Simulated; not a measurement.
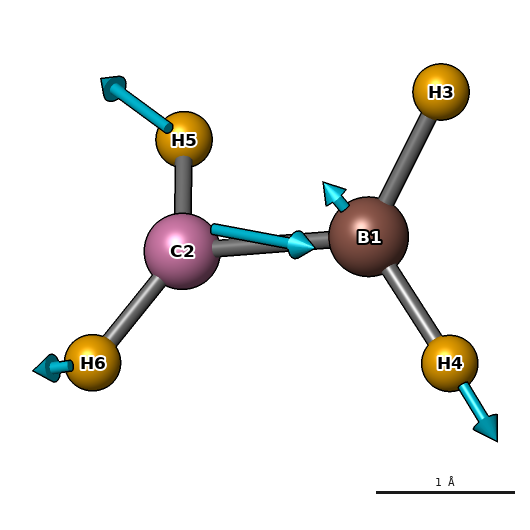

Arrows show the forces on the atoms, 0.3 Å of arrow for 1 eV/Å; forces under a tenth of the largest aren't drawn. Charge 0, doublet. Level of theory: CAM-B3LYP-D4/def2-TZVPP.

> On which atom is the force largest, and how large is it?

On C2: 3.26 eV/Å.

List the force components in the frame of the picture (x right, y up, z towards the viewer), in eV/Å.

```tsv
atom	Fx	Fy	Fz
B1	−0.56	0.68	0.12
C2	2.48	−0.46	2.07
H3	−0.16	0.10	−0.15
H4	0.85	−1.41	0.47
H5	−1.67	1.22	−1.93
H6	−0.94	−0.13	−0.59
```

The CAM-B3LYP-D4/def2-TZVPP run behind this (6 atoms in its input) took 0.85 s of wall time on 4 threads (processor not recorded). The program was a development build.
